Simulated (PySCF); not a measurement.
Input file:

```
{"job": {"kind": "uv", "xc": "PBE0", "basis": "def2-SVPD", "nstates": 8, "ntriplets": 3}, "charge": 0, "multiplicity": 1}
C     -1.635911    -0.920402    -0.724122
C     -1.026143    -0.632924     0.650732
N     -0.727449     0.757827     0.930657
C      0.275207     1.379007     0.079984
Si     2.006606     0.610975     0.328418
C      2.106986    -0.948897    -0.700621
N      2.154055    -1.899492    -1.339231
H     -1.908515    -1.969725    -0.793258
H     -2.530420    -0.317701    -0.877675
H     -0.925371    -0.705005    -1.518873
H     -0.099103    -1.204677     0.760136
H     -1.719262    -0.965027     1.429713
H     -1.587866     1.297479     0.891893
H      0.328160     2.430709     0.375406
H      0.002059     1.372307    -0.988217
H      2.247996     0.230940     1.718372
H      3.031972     1.496637    -0.233224
```

Run with:

```sh
OMP_NUM_THREADS=1 python probes_run.py task.json out
```

Geometry: GFN2-xTB.

Level of theory: PySCF, PBE0/def2-SVPD, SCF density, gas phase.

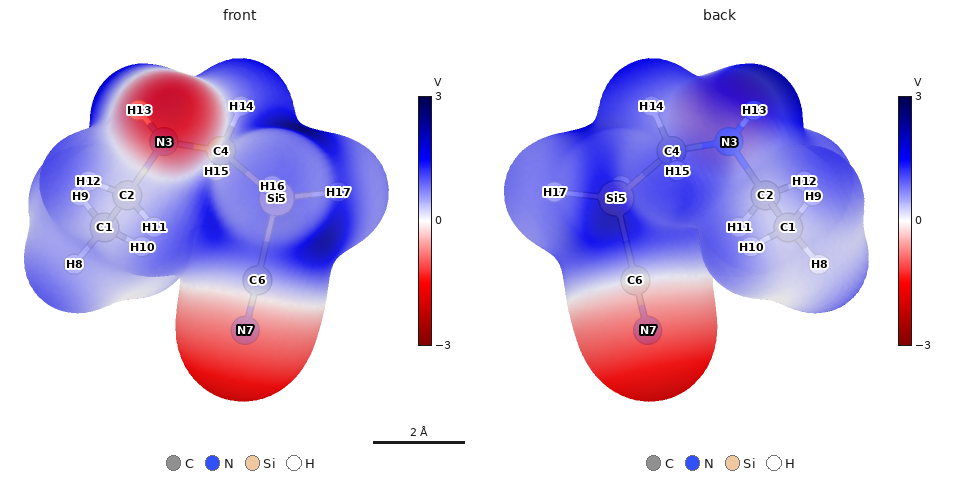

C4H10N2Si (SMILES CCNC[SiH2]C#N). The electrostatic potential painted on the density surface at 0.004 e/bohr³, seen from the front and from behind; the colour scale runs from red (negative) to blue (positive).

### Which sites attract a positive test charge, and which a negative one?

A positive charge is drawn to the negative regions and a negative charge to the positive ones. The most negative region (about −2.0 V) lies over N7, the most positive (about +2.5 V) over Si5. N7 is a likely acceptor of a hydrogen bond.

Cost: the TDDFT PBE0/def2-SVPD run behind this (17 atoms in its input) needed 2.6 min (wall time) on one thread of Intel Xeon at 2.5 GHz, with a peak memory of 0.89 GiB. The host was shared, so the time is rough.
